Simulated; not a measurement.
Molecular dynamics, with input and output: AlH$_{4}$Cl$_{2}$OF (part 1 of 3)

The run: molecular dynamics of AlH$_{4}$Cl$_{2}$OF. Method and program: RKS r2SCAN-D4/def2-SVP.

It belongs to a series of runs on one base structure; here: dynamics from the highest image of the converged band. Figures and captions count atoms from 1; the log counts them from 0 in places.

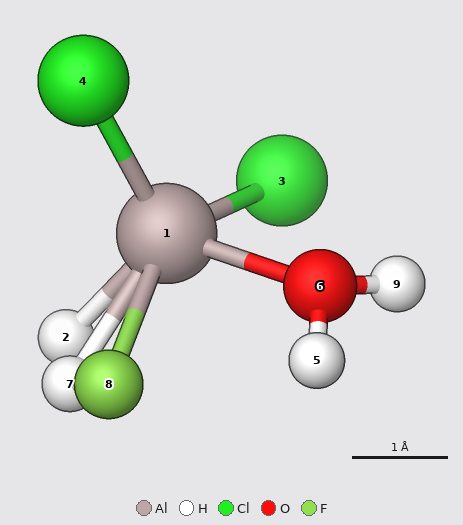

Figure 1. The structure as given in the input (ball-and-stick view, seen at a tilt; atoms are numbered from 1 in the order of the input). Sticks mark near contacts. Bond lengths as drawn: Al–Cl 2.11 to 2.16 Å, Al–F 2.15 Å, Al–H 1.68 to 1.91 Å, Al–O 1.95 Å, F–H 1.07 Å and H–O 0.97 Å.

Input:
```yaml
crystal:
  periodic: [false, false, false]
  atoms:
    - { symbol: Al, position_ang: [-0.692329, 0.124153, -0.096958] }
    - { symbol: H, position_ang: [-1.169089, -1.331972, 0.597692] }
    - { symbol: Cl, position_ang: [-1.083057, -0.27336, -2.180698] }
    - { symbol: Cl, position_ang: [-1.591357, 1.87155, 0.671471] }
    - { symbol: H, position_ang: [1.859908, 0.247465, 0.061266] }
    - { symbol: O, position_ang: [1.159127, 0.518316, -0.553086] }
    - { symbol: H, position_ang: [-0.335743, -1.077993, 1.342318] }
    - { symbol: F, position_ang: [0.453317, -0.418902, 1.635699] }
    - { symbol: H, position_ang: [1.399323, 0.340843, -1.477807] }
basis:
  gaussian: { orbitals: def2-SVP }
hamiltonian:
  xc: r2scan
  dispersion: d4
md:
  timestep: 0.5
  n_steps: 200
  ensemble: nve
  temperature: 100.0
  initial_velocities: maxwell_boltzmann
  seed: 7838
```

Run on 2 threads of Arm Neoverse V1, 24 GiB of memory available, shared host.

Command:
```bash
dft run input.yaml --threads 2 --pin off --max-ram 3072MiB --backend cpu --events-out ev --progress --plain --runs-dir out
```

The program's output:
```
Engine: dft, aarch64-unknown-linux-gnu
Functional definition: r2SCAN
  parameter k0 = 0.174
  parameter k1 = 0.065
  parameter a1 = 4.9479
  exchange = r2scan_x(k0 = k0, k1 = k1, a1 = a1)
  correlation = r2scan_c
1106 factors; their error is unknown
mean field evaluation 1: about -36453.9903 eV, gradient 5.0e1 eV
mean field evaluation 2: about -36448.6226 eV, gradient 7.5e1 eV
mean field evaluation 4: about -36458.0617 eV, gradient 2.5e0 eV
mean field evaluation 8: about -36458.0733 eV, gradient 6.1e-2 eV
mean field evaluation 16: about -36458.0139 eV, gradient 3.0e-5 eV
mean field -36458.01391710 eV, -1339.8072993239 hartree, gradient 3.1e-5 eV, S^2 0.000000; 0 other end points of the search recorded, 0 dependent functions left out
the calculation of the forces begins
reference -36458.01392740 eV, -1339.8072997027 hartree; 34, 34 occupied and 68, 68 virtual orbitals, 1106 factors
md step     0: t =     0.00 fs  T =   100.0 K  F+E_penalty+E_count = -36458.06634187 eV  E_kin = 0.090482 eV  conserved = -36457.97585987 eV  (27 SCF iters)
these checks for a lower state are left out or cut short: starts, cluster_reference, orbital_swaps, neighbouring_geometries, increment
1106 factors; their error is unknown
mean field -36458.01138856 eV, -1339.8072064019 hartree, gradient 7.6e-6 eV, S^2 0.000000; 0 other end points of the search recorded, 0 dependent functions left out
the calculation of the forces begins
reference -36458.01139886 eV, -1339.8072067806 hartree; 34, 34 occupied and 68, 68 virtual orbitals, 1106 factors
md step     1: t =     0.50 fs  T =    97.3 K  F+E_penalty+E_count = -36458.06381477 eV  E_kin = 0.088016 eV  conserved = -36457.97579912 eV  (31 SCF iters)
[... from here on the SCF iterations and repeated set-up lines of each step are left out, up to the last step ...]
md step     2: t =     1.00 fs  T =    90.1 K  F+E_penalty+E_count = -36458.05719167 eV  E_kin = 0.081543 eV  conserved = -36457.97564878 eV  (32 SCF iters)
md step     3: t =     1.50 fs  T =    81.0 K  F+E_penalty+E_count = -36458.04880439 eV  E_kin = 0.073323 eV  conserved = -36457.97548114 eV  (32 SCF iters)
md step     4: t =     2.00 fs  T =    72.8 K  F+E_penalty+E_count = -36458.04126118 eV  E_kin = 0.065888 eV  conserved = -36457.97537294 eV  (32 SCF iters)
md step     5: t =     2.50 fs  T =    67.3 K  F+E_penalty+E_count = -36458.03625877 eV  E_kin = 0.060892 eV  conserved = -36457.97536699 eV  (31 SCF iters)
md step     6: t =     3.00 fs  T =    64.6 K  F+E_penalty+E_count = -36458.03391612 eV  E_kin = 0.058464 eV  conserved = -36457.97545241 eV  (32 SCF iters)
md step     7: t =     3.50 fs  T =    63.4 K  F+E_penalty+E_count = -36458.03293777 eV  E_kin = 0.057364 eV  conserved = -36457.97557399 eV  (32 SCF iters)
md step     8: t =     4.00 fs  T =    61.7 K  F+E_penalty+E_count = -36458.03146523 eV  E_kin = 0.055802 eV  conserved = -36457.97566279 eV  (32 SCF iters)
md step     9: t =     4.50 fs  T =    58.0 K  F+E_penalty+E_count = -36458.02814671 eV  E_kin = 0.052477 eV  conserved = -36457.97566943 eV  (32 SCF iters)
md step    10: t =     5.00 fs  T =    52.3 K  F+E_penalty+E_count = -36458.02291003 eV  E_kin = 0.047325 eV  conserved = -36457.97558476 eV  (31 SCF iters)
md step    11: t =     5.50 fs  T =    46.0 K  F+E_penalty+E_count = -36458.01709752 eV  E_kin = 0.041651 eV  conserved = -36457.97544637 eV  (32 SCF iters)
md step    12: t =     6.00 fs  T =    41.5 K  F+E_penalty+E_count = -36458.01287161 eV  E_kin = 0.037547 eV  conserved = -36457.97532478 eV  (31 SCF iters)
md step    13: t =     6.50 fs  T =    40.7 K  F+E_penalty+E_count = -36458.01211249 eV  E_kin = 0.036822 eV  conserved = -36457.97529079 eV  (31 SCF iters)
md step    14: t =     7.00 fs  T =    44.2 K  F+E_penalty+E_count = -36458.01533158 eV  E_kin = 0.039958 eV  conserved = -36457.97537371 eV  (32 SCF iters)
md step    15: t =     7.50 fs  T =    50.5 K  F+E_penalty+E_count = -36458.02123110 eV  E_kin = 0.045692 eV  conserved = -36457.97553929 eV  (32 SCF iters)
md step    16: t =     8.00 fs  T =    56.9 K  F+E_penalty+E_count = -36458.02723349 eV  E_kin = 0.051527 eV  conserved = -36457.97570679 eV  (32 SCF iters)
md step    17: t =     8.50 fs  T =    60.7 K  F+E_penalty+E_count = -36458.03072395 eV  E_kin = 0.054930 eV  conserved = -36457.97579400 eV  (27 SCF iters)
md step    18: t =     9.00 fs  T =    60.3 K  F+E_penalty+E_count = -36458.03032051 eV  E_kin = 0.054559 eV  conserved = -36457.97576110 eV  (32 SCF iters)
md step    19: t =     9.50 fs  T =    56.2 K  F+E_penalty+E_count = -36458.02649603 eV  E_kin = 0.050866 eV  conserved = -36457.97562961 eV  (32 SCF iters)
md step    20: t =    10.00 fs  T =    50.6 K  F+E_penalty+E_count = -36458.02125492 eV  E_kin = 0.045786 eV  conserved = -36457.97546920 eV  (31 SCF iters)
md step    21: t =    10.50 fs  T =    46.1 K  F+E_penalty+E_count = -36458.01706085 eV  E_kin = 0.041700 eV  conserved = -36457.97536109 eV  (32 SCF iters)
md step    22: t =    11.00 fs  T =    44.5 K  F+E_penalty+E_count = -36458.01558570 eV  E_kin = 0.040231 eV  conserved = -36457.97535469 eV  (32 SCF iters)
md step    23: t =    11.50 fs  T =    45.9 K  F+E_penalty+E_count = -36458.01693700 eV  E_kin = 0.041493 eV  conserved = -36457.97544446 eV  (32 SCF iters)
md step    24: t =    12.00 fs  T =    48.8 K  F+E_penalty+E_count = -36458.01973098 eV  E_kin = 0.044153 eV  conserved = -36457.97557817 eV  (32 SCF iters)
md step    25: t =    12.50 fs  T =    51.1 K  F+E_penalty+E_count = -36458.02189579 eV  E_kin = 0.046209 eV  conserved = -36457.97568702 eV  (31 SCF iters)
md step    26: t =    13.00 fs  T =    50.9 K  F+E_penalty+E_count = -36458.02173971 eV  E_kin = 0.046021 eV  conserved = -36457.97571864 eV  (32 SCF iters)
md step    27: t =    13.50 fs  T =    47.7 K  F+E_penalty+E_count = -36458.01877693 eV  E_kin = 0.043121 eV  conserved = -36457.97565630 eV  (32 SCF iters)
md step    28: t =    14.00 fs  T =    42.5 K  F+E_penalty+E_count = -36458.01398968 eV  E_kin = 0.038464 eV  conserved = -36457.97552541 eV  (31 SCF iters)
md step    29: t =    14.50 fs  T =    37.6 K  F+E_penalty+E_count = -36458.00942233 eV  E_kin = 0.034036 eV  conserved = -36457.97538615 eV  (32 SCF iters)
md step    30: t =    15.00 fs  T =    35.3 K  F+E_penalty+E_count = -36458.00723485 eV  E_kin = 0.031925 eV  conserved = -36457.97530956 eV  (31 SCF iters)
md step    31: t =    15.50 fs  T =    36.8 K  F+E_penalty+E_count = -36458.00860471 eV  E_kin = 0.033264 eV  conserved = -36457.97534030 eV  (31 SCF iters)
md step    32: t =    16.00 fs  T =    41.5 K  F+E_penalty+E_count = -36458.01305044 eV  E_kin = 0.037584 eV  conserved = -36457.97546693 eV  (32 SCF iters)
md step    33: t =    16.50 fs  T =    47.5 K  F+E_penalty+E_count = -36458.01861866 eV  E_kin = 0.042995 eV  conserved = -36457.97562359 eV  (31 SCF iters)
md step    34: t =    17.00 fs  T =    52.1 K  F+E_penalty+E_count = -36458.02289713 eV  E_kin = 0.047171 eV  conserved = -36457.97572642 eV  (31 SCF iters)
md step    35: t =    17.50 fs  T =    53.7 K  F+E_penalty+E_count = -36458.02430019 eV  E_kin = 0.048579 eV  conserved = -36457.97572141 eV  (28 SCF iters)
md step    36: t =    18.00 fs  T =    52.3 K  F+E_penalty+E_count = -36458.02290020 eV  E_kin = 0.047286 eV  conserved = -36457.97561381 eV  (32 SCF iters)
md step    37: t =    18.50 fs  T =    49.6 K  F+E_penalty+E_count = -36458.02034767 eV  E_kin = 0.044883 eV  conserved = -36457.97546491 eV  (32 SCF iters)
md step    38: t =    19.00 fs  T =    48.2 K  F+E_penalty+E_count = -36458.01893144 eV  E_kin = 0.043574 eV  conserved = -36457.97535754 eV  (32 SCF iters)
md step    39: t =    19.50 fs  T =    49.7 K  F+E_penalty+E_count = -36458.02030606 eV  E_kin = 0.044956 eV  conserved = -36457.97535018 eV  (32 SCF iters)
md step    40: t =    20.00 fs  T =    54.3 K  F+E_penalty+E_count = -36458.02459170 eV  E_kin = 0.049146 eV  conserved = -36457.97544593 eV  (32 SCF iters)
md step    41: t =    20.50 fs  T =    60.5 K  F+E_penalty+E_count = -36458.03031503 eV  E_kin = 0.054719 eV  conserved = -36457.97559596 eV  (32 SCF iters)
md step    42: t =    21.00 fs  T =    65.7 K  F+E_penalty+E_count = -36458.03515089 eV  E_kin = 0.059421 eV  conserved = -36457.97573022 eV  (32 SCF iters)
md step    43: t =    21.50 fs  T =    67.7 K  F+E_penalty+E_count = -36458.03701453 eV  E_kin = 0.061224 eV  conserved = -36457.97579008 eV  (32 SCF iters)
md step    44: t =    22.00 fs  T =    65.5 K  F+E_penalty+E_count = -36458.03498564 eV  E_kin = 0.059236 eV  conserved = -36457.97574964 eV  (32 SCF iters)
md step    45: t =    22.50 fs  T =    59.8 K  F+E_penalty+E_count = -36458.02971621 eV  E_kin = 0.054092 eV  conserved = -36457.97562398 eV  (32 SCF iters)
md step    46: t =    23.00 fs  T =    52.7 K  F+E_penalty+E_count = -36458.02318692 eV  E_kin = 0.047721 eV  conserved = -36457.97546544 eV  (31 SCF iters)
md step    47: t =    23.50 fs  T =    47.0 K  F+E_penalty+E_count = -36458.01787491 eV  E_kin = 0.042529 eV  conserved = -36457.97534635 eV  (32 SCF iters)
md step    48: t =    24.00 fs  T =    44.5 K  F+E_penalty+E_count = -36458.01562977 eV  E_kin = 0.040305 eV  conserved = -36457.97532432 eV  (32 SCF iters)
md step    49: t =    24.50 fs  T =    45.7 K  F+E_penalty+E_count = -36458.01679280 eV  E_kin = 0.041385 eV  conserved = -36457.97540780 eV  (31 SCF iters)
md step    50: t =    25.00 fs  T =    49.2 K  F+E_penalty+E_count = -36458.02008418 eV  E_kin = 0.044539 eV  conserved = -36457.97554534 eV  (32 SCF iters)
md step    51: t =    25.50 fs  T =    52.8 K  F+E_penalty+E_count = -36458.02339809 eV  E_kin = 0.047744 eV  conserved = -36457.97565409 eV  (32 SCF iters)
md step    52: t =    26.00 fs  T =    54.6 K  F+E_penalty+E_count = -36458.02507342 eV  E_kin = 0.049405 eV  conserved = -36457.97566875 eV  (32 SCF iters)
md step    53: t =    26.50 fs  T =    54.5 K  F+E_penalty+E_count = -36458.02489132 eV  E_kin = 0.049310 eV  conserved = -36457.97558092 eV  (28 SCF iters)
md step    54: t =    27.00 fs  T =    53.9 K  F+E_penalty+E_count = -36458.02420090 eV  E_kin = 0.048756 eV  conserved = -36457.97544464 eV  (32 SCF iters)
md step    55: t =    27.50 fs  T =    55.0 K  F+E_penalty+E_count = -36458.02509145 eV  E_kin = 0.049747 eV  conserved = -36457.97534429 eV  (32 SCF iters)
md step    56: t =    28.00 fs  T =    59.4 K  F+E_penalty+E_count = -36458.02909984 eV  E_kin = 0.053756 eV  conserved = -36457.97534356 eV  (31 SCF iters)
md step    57: t =    28.50 fs  T =    67.2 K  F+E_penalty+E_count = -36458.03622887 eV  E_kin = 0.060780 eV  conserved = -36457.97544881 eV  (32 SCF iters)
md step    58: t =    29.00 fs  T =    76.5 K  F+E_penalty+E_count = -36458.04484042 eV  E_kin = 0.069231 eV  conserved = -36457.97560909 eV  (31 SCF iters)
md step    59: t =    29.50 fs  T =    84.7 K  F+E_penalty+E_count = -36458.05242537 eV  E_kin = 0.076675 eV  conserved = -36457.97575006 eV  (31 SCF iters)
md step    60: t =    30.00 fs  T =    89.5 K  F+E_penalty+E_count = -36458.05675517 eV  E_kin = 0.080943 eV  conserved = -36457.97581200 eV  (32 SCF iters)
md step    61: t =    30.50 fs  T =    89.6 K  F+E_penalty+E_count = -36458.05682846 eV  E_kin = 0.081057 eV  conserved = -36457.97577163 eV  (32 SCF iters)
md step    62: t =    31.00 fs  T =    85.8 K  F+E_penalty+E_count = -36458.05324773 eV  E_kin = 0.077600 eV  conserved = -36457.97564765 eV  (32 SCF iters)
md step    63: t =    31.50 fs  T =    80.1 K  F+E_penalty+E_count = -36458.04792759 eV  E_kin = 0.072434 eV  conserved = -36457.97549387 eV  (32 SCF iters)
md step    64: t =    32.00 fs  T =    75.0 K  F+E_penalty+E_count = -36458.04324384 eV  E_kin = 0.067863 eV  conserved = -36457.97538129 eV  (32 SCF iters)
md step    65: t =    32.50 fs  T =    72.5 K  F+E_penalty+E_count = -36458.04092984 eV  E_kin = 0.065564 eV  conserved = -36457.97536569 eV  (31 SCF iters)
md step    66: t =    33.00 fs  T =    72.7 K  F+E_penalty+E_count = -36458.04122150 eV  E_kin = 0.065766 eV  conserved = -36457.97545523 eV  (32 SCF iters)
md step    67: t =    33.50 fs  T =    74.2 K  F+E_penalty+E_count = -36458.04274505 eV  E_kin = 0.067145 eV  conserved = -36457.97559957 eV  (32 SCF iters)
md step    68: t =    34.00 fs  T =    74.7 K  F+E_penalty+E_count = -36458.04329700 eV  E_kin = 0.067582 eV  conserved = -36457.97571473 eV  (31 SCF iters)
md step    69: t =    34.50 fs  T =    72.3 K  F+E_penalty+E_count = -36458.04113185 eV  E_kin = 0.065402 eV  conserved = -36457.97573027 eV  (31 SCF iters)
md step    70: t =    35.00 fs  T =    66.8 K  F+E_penalty+E_count = -36458.03603415 eV  E_kin = 0.060403 eV  conserved = -36457.97563141 eV  (32 SCF iters)
md step    71: t =    35.50 fs  T =    59.8 K  F+E_penalty+E_count = -36458.02954371 eV  E_kin = 0.054076 eV  conserved = -36457.97546810 eV  (28 SCF iters)
md step    72: t =    36.00 fs  T =    54.0 K  F+E_penalty+E_count = -36458.02418551 eV  E_kin = 0.048858 eV  conserved = -36457.97532749 eV  (32 SCF iters)
md step    73: t =    36.50 fs  T =    51.8 K  F+E_penalty+E_count = -36458.02213522 eV  E_kin = 0.046853 eV  conserved = -36457.97528244 eV  (31 SCF iters)
md step    74: t =    37.00 fs  T =    53.9 K  F+E_penalty+E_count = -36458.02410111 eV  E_kin = 0.048751 eV  conserved = -36457.97534975 eV  (32 SCF iters)
md step    75: t =    37.50 fs  T =    59.2 K  F+E_penalty+E_count = -36458.02905354 eV  E_kin = 0.053567 eV  conserved = -36457.97548638 eV  (31 SCF iters)
md step    76: t =    38.00 fs  T =    65.5 K  F+E_penalty+E_count = -36458.03487236 eV  E_kin = 0.059251 eV  conserved = -36457.97562092 eV  (32 SCF iters)
md step    77: t =    38.50 fs  T =    70.5 K  F+E_penalty+E_count = -36458.03944865 eV  E_kin = 0.063755 eV  conserved = -36457.97569317 eV  (32 SCF iters)
md step    78: t =    39.00 fs  T =    72.9 K  F+E_penalty+E_count = -36458.04163693 eV  E_kin = 0.065960 eV  conserved = -36457.97567733 eV  (32 SCF iters)
md step    79: t =    39.50 fs  T =    73.0 K  F+E_penalty+E_count = -36458.04167190 eV  E_kin = 0.066084 eV  conserved = -36457.97558780 eV  (32 SCF iters)
md step    80: t =    40.00 fs  T =    72.4 K  F+E_penalty+E_count = -36458.04094643 eV  E_kin = 0.065474 eV  conserved = -36457.97547211 eV  (32 SCF iters)
md step    81: t =    40.50 fs  T =    72.8 K  F+E_penalty+E_count = -36458.04125955 eV  E_kin = 0.065865 eV  conserved = -36457.97539410 eV  (32 SCF iters)
md step    82: t =    41.00 fs  T =    75.6 K  F+E_penalty+E_count = -36458.04381941 eV  E_kin = 0.068414 eV  conserved = -36457.97540508 eV  (31 SCF iters)
md step    83: t =    41.50 fs  T =    80.6 K  F+E_penalty+E_count = -36458.04845902 eV  E_kin = 0.072946 eV  conserved = -36457.97551257 eV  (32 SCF iters)
md step    84: t =    42.00 fs  T =    86.1 K  F+E_penalty+E_count = -36458.05353523 eV  E_kin = 0.077867 eV  conserved = -36457.97566821 eV  (32 SCF iters)
md step    85: t =    42.50 fs  T =    89.4 K  F+E_penalty+E_count = -36458.05668379 eV  E_kin = 0.080895 eV  conserved = -36457.97578841 eV  (32 SCF iters)
md step    86: t =    43.00 fs  T =    88.8 K  F+E_penalty+E_count = -36458.05610537 eV  E_kin = 0.080306 eV  conserved = -36457.97579924 eV  (32 SCF iters)
md step    87: t =    43.50 fs  T =    84.0 K  F+E_penalty+E_count = -36458.05169123 eV  E_kin = 0.076011 eV  conserved = -36457.97568060 eV  (32 SCF iters)
md step    88: t =    44.00 fs  T =    77.2 K  F+E_penalty+E_count = -36458.04531624 eV  E_kin = 0.069833 eV  conserved = -36457.97548323 eV  (32 SCF iters)
md step    89: t =    44.50 fs  T =    71.6 K  F+E_penalty+E_count = -36458.04004841 eV  E_kin = 0.064743 eV  conserved = -36457.97530538 eV  (27 SCF iters)
md step    90: t =    45.00 fs  T =    70.1 K  F+E_penalty+E_count = -36458.03864099 eV  E_kin = 0.063403 eV  conserved = -36457.97523780 eV  (31 SCF iters)
md step    91: t =    45.50 fs  T =    73.9 K  F+E_penalty+E_count = -36458.04214472 eV  E_kin = 0.066834 eV  conserved = -36457.97531071 eV  (30 SCF iters)
md step    92: t =    46.00 fs  T =    81.7 K  F+E_penalty+E_count = -36458.04943904 eV  E_kin = 0.073959 eV  conserved = -36457.97547982 eV  (30 SCF iters)
md step    93: t =    46.50 fs  T =    90.9 K  F+E_penalty+E_count = -36458.05789840 eV  E_kin = 0.082240 eV  conserved = -36457.97565861 eV  (30 SCF iters)
md step    94: t =    47.00 fs  T =    98.3 K  F+E_penalty+E_count = -36458.06472076 eV  E_kin = 0.088953 eV  conserved = -36457.97576758 eV  (30 SCF iters)
md step    95: t =    47.50 fs  T =   102.1 K  F+E_penalty+E_count = -36458.06817205 eV  E_kin = 0.092404 eV  conserved = -36457.97576832 eV  (31 SCF iters)
md step    96: t =    48.00 fs  T =   102.3 K  F+E_penalty+E_count = -36458.06820643 eV  E_kin = 0.092535 eV  conserved = -36457.97567191 eV  (32 SCF iters)
md step    97: t =    48.50 fs  T =   100.3 K  F+E_penalty+E_count = -36458.06630193 eV  E_kin = 0.090772 eV  conserved = -36457.97553023 eV  (32 SCF iters)
md step    98: t =    49.00 fs  T =    98.6 K  F+E_penalty+E_count = -36458.06464623 eV  E_kin = 0.089231 eV  conserved = -36457.97541485 eV  (32 SCF iters)
md step    99: t =    49.50 fs  T =    99.1 K  F+E_penalty+E_count = -36458.06501617 eV  E_kin = 0.089630 eV  conserved = -36457.97538609 eV  (32 SCF iters)
md step   100: t =    50.00 fs  T =   102.1 K  F+E_penalty+E_count = -36458.06784528 eV  E_kin = 0.092384 eV  conserved = -36457.97546145 eV  (32 SCF iters)
md step   101: t =    50.50 fs  T =   106.5 K  F+E_penalty+E_count = -36458.07196317 eV  E_kin = 0.096361 eV  conserved = -36457.97560195 eV  (31 SCF iters)
md step   102: t =    51.00 fs  T =   109.9 K  F+E_penalty+E_count = -36458.07520268 eV  E_kin = 0.099472 eV  conserved = -36457.97573029 eV  (32 SCF iters)
md step   103: t =    51.50 fs  T =   110.3 K  F+E_penalty+E_count = -36458.07559544 eV  E_kin = 0.099824 eV  conserved = -36457.97577153 eV  (33 SCF iters)
md step   104: t =    52.00 fs  T =   107.0 K  F+E_penalty+E_count = -36458.07251741 eV  E_kin = 0.096820 eV  conserved = -36457.97569695 eV  (32 SCF iters)
```

Run time: the r2SCAN-D4/def2-SVP dynamics run behind this (9 atoms in its input) needed 17 min of wall time on 2 threads of Arm Neoverse V1. The machine was shared, so the time is rough. The program was a development build.
